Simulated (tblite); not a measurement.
```xyz
11
charge 0, multiplicity 1
Cl   -0.4430    2.8081    0.1603
C    -0.1739    1.1050    0.0613
C    -1.2485    0.2308   -0.0004
C    -0.9680   -1.1254   -0.0791
N     0.2562   -1.6199   -0.0959
C     1.2691   -0.7749   -0.0359
C     1.1180    0.6016    0.0438
H    -2.2631    0.5936    0.0120
H    -1.7678   -1.8517   -0.1305
H     2.2542   -1.2213   -0.0515
H     1.9722    1.2567    0.0900
```

Describe the molecule in this file.

It has 11 atoms: 5 carbon, 4 hydrogen, 1 chlorine and 1 nitrogen (C5H4ClN). SMILES: `Clc1ccncc1`. Independent rings (smallest set): 1 of 6 members, 1 of them aromatic. Among its groups: C–Cl bond. The point group is C2v. All atoms lie on one plane. Coordination: 5 C trigonal planar; 1 N bent.

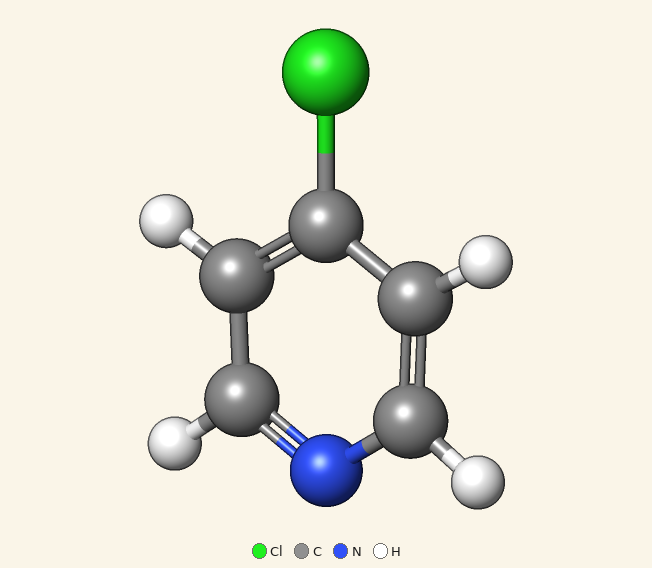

Source: calculation with tblite.
